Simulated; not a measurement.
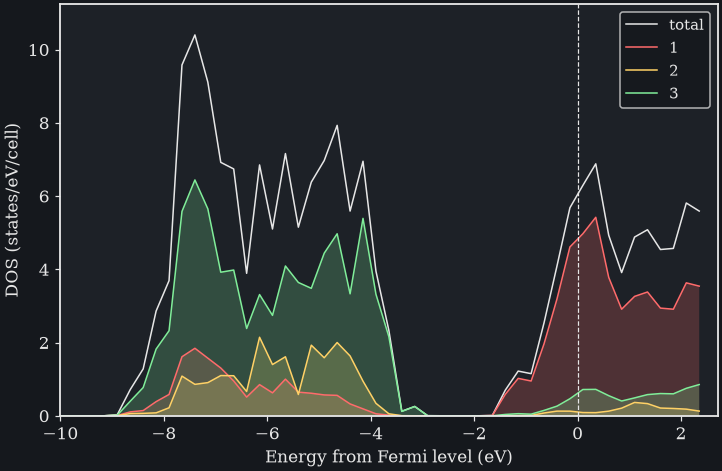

Density of states. Energies are counted from the Fermi level. The partial curves are projected on Löwdin-orthogonalised atomic shells.

System: YNb₂BrO₄, space group P4/mmm, 8 atoms in the cell, a structure borrowed from another compound.

Method: DFT with LDA, PAW plane waves, spin-orbit coupling, 5×5×2 k mesh, 420 eV cutoff, Gaussian smearing of 0.056 eV.

Assign each number in the legend. The candidates: Br 4p, Nb 4d, O 2p.

1 is Nb 4d; 2 is Br 4p; 3 is O 2p.

Metal or insulator, and how many states lie at the Fermi level?

It is a metal. The density of states at the Fermi level is about 6 per eV and cell (mean within 0.25 eV), or 0.75 per atom.

The run is magnetic, with a net spin moment of 1.2 μB a cell, so time reversal doesn't pair the spinor levels. The structure was built from a prototype or by substitution, so it need not be a known phase. The atoms aren't at rest in this cell (largest force 2.7 eV/Å), so the relaxed material can differ.

The run behind this (8 atoms in its input) needed 19 s of wall time on 4 threads (processor not recorded). The program was a development build.
